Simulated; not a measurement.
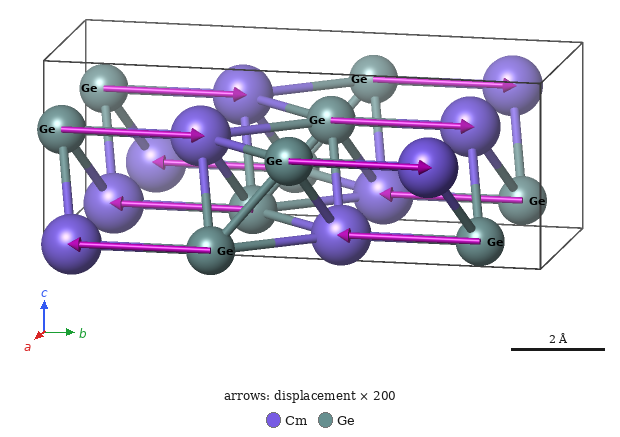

A relaxation of crystalline CmGe (built on the CrB type). The starting structure is drawn; purple arrows show the displacements (the part carried along by the change of the cell is left out), magnified 200 times.

The picture is a ball-and-stick view of the conventional cell (2 times the calculation's cell), repeated 2 × 1 × 1 with one cell outlined, seen slightly off an axis. Lengths and directions refer to the drawn axes.

Level of theory: DFT PBE+U, scalar-relativistic, plane waves, PAW. Settings: plane-wave cutoff 420 eV; k-point mesh 8 × 8 × 8; occupations gaussian; smearing width 0.05 eV; U Cm 4.0 eV; collinear spin; cell relaxed at fixed volume; force threshold 0.01 eV/Å; at most 40 steps.

Which element moves most?

Answer. Germanium: up to 0.016 Å, against 0.001 Å for curium.

What happened in the run?

Answer. The largest moves relative to the cell, 0.016 Å, are those of Ge atoms. By element the largest moves are Ge 0.016 Å, Cm 0.001 Å. The drawn cell changes at constant volume: a 4.318 → 4.356 Å (+0.9 %), b 11.036 → 11.062 Å (+0.2 %), c 4.121 → 4.076 Å (−1.1 %). Near-neighbour distances that change, for instance: Cm–Ge 3.252 → 3.280 Å, Cm–Ge 3.086 → 3.078 Å, Ge–Ge 2.699 → 2.705 Å, Cm–Ge 3.063 → 3.058 Å. The space group stays Cmcm (No. 63). The energy falls by 1.5 meV per atom in 2 accepted moves (3 points after the start). The largest force component goes from 0.1 to 0.004 eV/Å. The pressure goes from −0.26 to −0.30 GPa. The SCF was repeated once at an unchanged geometry on a basis and grid sized afresh for the cell, which shifted the energy by less than 0.05 meV per atom at most. The run may lie on a higher electronic state than the lowest, so the end point isn't shown to be the ground-state structure.

The PBE+U fixed-volume relaxation behind this (4 atoms in its input) took 4.1 min of wall time on 2 threads (processor not recorded). The program was a development build.
